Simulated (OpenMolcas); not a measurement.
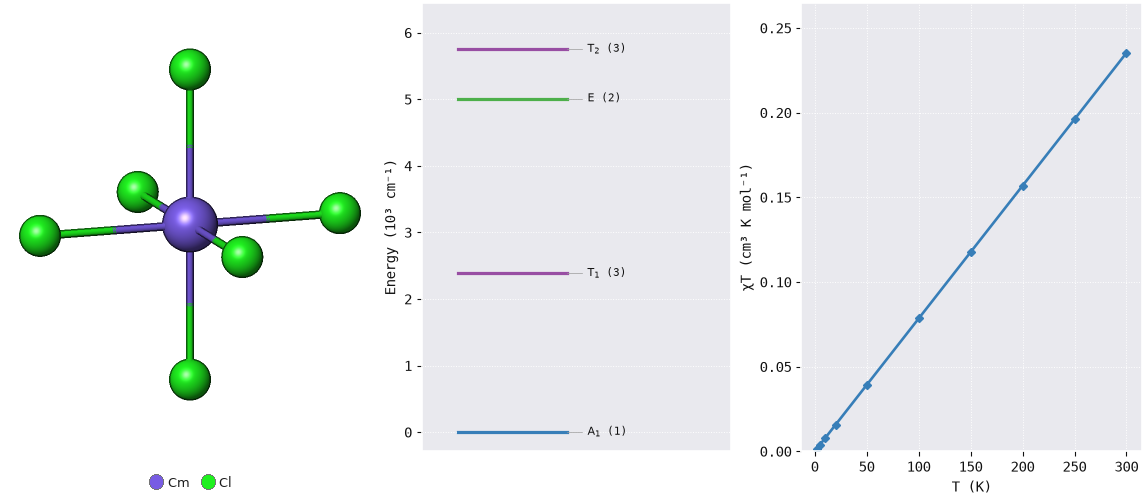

Cm⁴⁺ (5f⁶) as a dopant in Cs₂ZrCl₆, a cluster with its 6 nearest Cl⁻ at 2.440 Å (octahedron) embedded in model potentials and point charges; the geometry was set, not optimised, and its levels and susceptibility. Labels give the representation in O, Td, D4 or D3 as the site allows (double group for half-integer spin) where it could be assigned and, in brackets, the degeneracy; spin-free states, where drawn, share the zero of the spin-orbit levels. The calculation used state-averaged CASSCF, active space 6 electrons in the shell 5f, basis ANO-RCC-VDZP on all atoms, DKH2 scalar Hamiltonian, spin-orbit coupling by RASSI with atomic mean-field integrals (OpenMolcas). Powder susceptibility by Van Vleck's formula.

**Describe the ground state and the low levels.**

The ground level is A₁, non-degenerate, 58 % from states of spin multiplicity 7. The next level lies at 2,380 cm⁻¹ (T₁). χT is close to 0 cm³ K mol⁻¹ at 2 K and 0.235 at 300 K, an effective moment of 1.37 μB. The active orbitals hold 95 to 100 % metal character (Löwdin), and the Mulliken charge of the metal is +1.73.

Known limits: high states of lower spin cut, order of 5f levels may be wrong; covalent bonds, ligand orbitals missing from the active space; the geometry is set by hand, with no relaxation and no charge compensation; spin-free states above about 39,000 cm⁻¹ are left out of the spin-orbit step.

The OpenMolcas run behind this (15 atoms in its input) needed 3.5 min on one thread of Arm Neoverse V1. Launch command: `OMP_NUM_THREADS=1 MOLCAS_MEM=2457 MOLCAS_PROJECT=a pymolcas a.inp > a.log`. The host was shared with other jobs.
